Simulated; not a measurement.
# Layer-resolved density of states of MoSi₂N₄ monolayer

The density of states of MoSi₂N₄ monolayer, projected onto the atoms of each layer (PBE-D3(BJ), 60 × 60 k-points in the plane). Symbols along the top name the layers, the dashed line is the valence edge. The brightest or darkest 1 % of values share one colour.

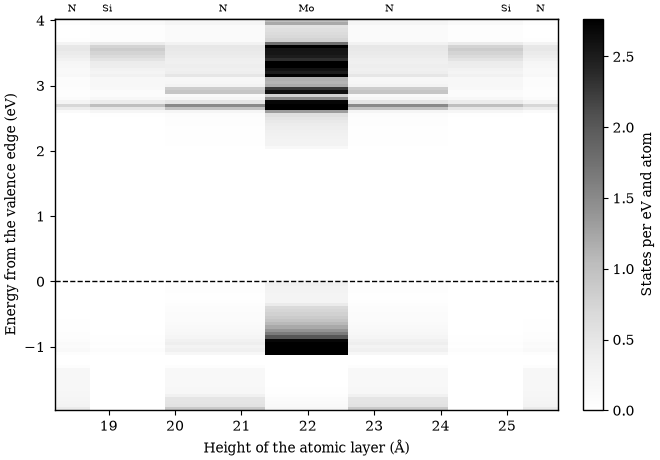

On this mesh of k-points the gap is 2.04 eV, and no layer has states in it. In the top 1 eV of the valence band the Mo layer at 22.0 Å has the most states per atom (1.10 per eV), in the lowest 1 eV of the conduction band the Mo layer at 22.0 Å (1.30). Whether such a sheet can be made isn't tested here.

Unless a measurement is named, the values are calculated.

Run time: 2.8 min on 4 threads of Arm Neoverse V1, shared host (SCF, bands and DOS, PBE-D3(BJ), Si2MoN4, 7 atoms, k-mesh 60×60×1, cutoff 420 eV).
